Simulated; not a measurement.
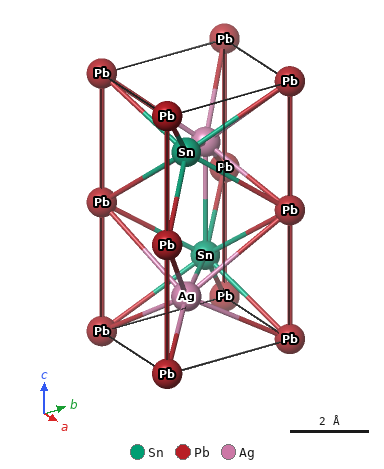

This ball-and-stick model is shown slightly off an axis. The edges of the simulation cell are marked.

Method used: unnamed code, DFT, PAW plane waves, PBE. It ran with a basis cut at 420 eV, a 6×6×4 grid in reciprocal space, cold smearing of 0.052 eV, no spin polarisation.

Question: What charge does Bader's analysis assign to each element?

Answer: Ag -0.36 e; Sn +0.13 e; Pb +0.23 e.

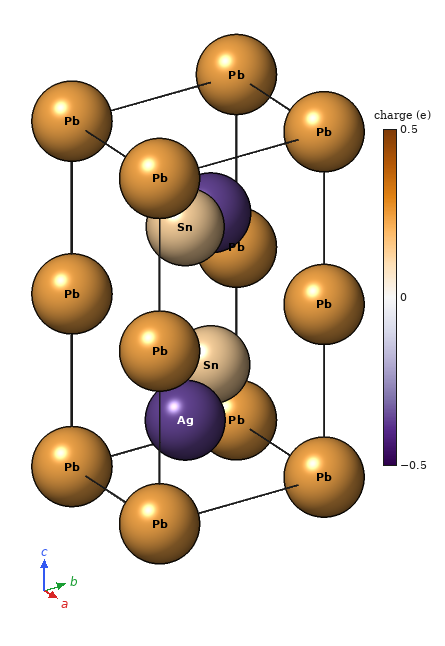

The atoms coloured by those charges.

The structure comes from a generated cell, made by putting these elements into a known structure type (the compound may or may not exist in this form). It is drawn as it came out of a relaxation with the program, DFT, PAW plane waves, PBE.

At this level of theory the cell isn't at rest (compressed, at 5 GPa), so its distances can differ from those at equilibrium, the more so the softer the solid.

Cost: the run behind this (6 atoms in its input) took 2.6 min on 2 threads of Arm Neoverse N1, with a peak memory of 0.53 GiB. The host was shared with other jobs. The program was a development build.
